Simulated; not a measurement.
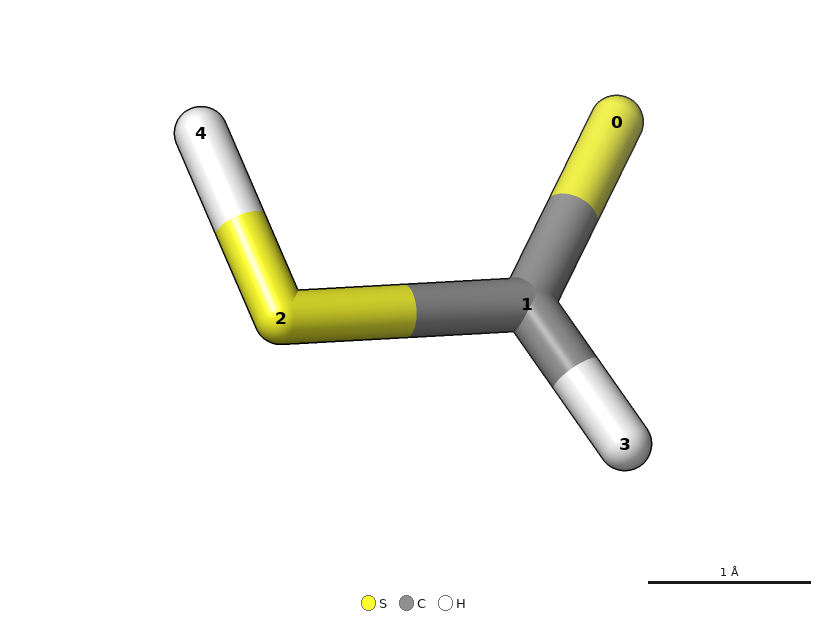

The structure as it stands in the input. Atoms are numbered from 0, in the order of the input.

The calculation was set up as follows.

```yaml
crystal:
  periodic: [false, false, false]
  atoms:
    - {symbol: S, position_ang: [-1.475662, 0.361364, 0.799527]}
    - {symbol: C, position_ang: [-0.354977, -0.409733, -0.067457]}
    - {symbol: S, position_ang: [1.243507, 0.093123, -0.457004]}
    - {symbol: H, position_ang: [-0.549347, -1.390927, -0.506283]}
    - {symbol: H, position_ang: [1.186378, 1.272672, 0.189817]}
basis:
  gaussian: {orbitals: def2-SVP}
hamiltonian: {xc: {name: BLYP}}
md: {timestep: 0.5 fs, n_steps: 30, ensemble: nve, temperature: 1000, initial_velocities: maxwell_boltzmann, seed: 585}
```

Command:

```sh
dft run in.yaml --threads 2 --pin off --events-out ev --progress --plain --max-ram 4352MiB
```

Result (its end):

```
mean field -22731.42168045 eV, -835.3643388455 hartree, gradient 2.2e-5 eV, S^2 0.000000; 1 other end points of the search recorded, 0 dependent functions left out
the calculation of the forces begins
reference -22731.42191200 eV, -835.3643473550 hartree; 20, 20 occupied and 40, 40 virtual orbitals, 684 factors
md step    30: t =    15.00 fs  T =   594.3 K  F+E_penalty+E_count = -22731.42168045 eV  E_kin = 0.230441 eV  conserved = -22731.19123927 eV  (27 SCF iters)
Total energy: -22731.42191200 eV, -835.3643473550 hartree
Atom 0 at    -1.612918     0.357942     0.849648 Å, force     1.746033    -0.433054    -0.810219 eV/Å
Atom 1 at    -0.352439    -0.352448    -0.016990 Å, force    -0.420737     0.001488    -0.134012 eV/Å
Atom 2 at     1.369266     0.075373    -0.524401 Å, force    -1.369786    -0.792500     0.220955 eV/Å
Atom 3 at    -0.521990    -1.346552    -0.514719 Å, force     0.018901     0.380043     0.265065 eV/Å
Atom 4 at     1.494428     1.219095     0.146382 Å, force     0.025590     0.844024     0.458210 eV/Å
Dipole moment:     0.303555    -0.010846    -0.123470 e Å
```

The run converged.

Time and hardware: the run behind this (5 atoms in its input) needed 20 s on 2 threads of Arm Neoverse V1. The host was shared with other jobs. The program was a development build.
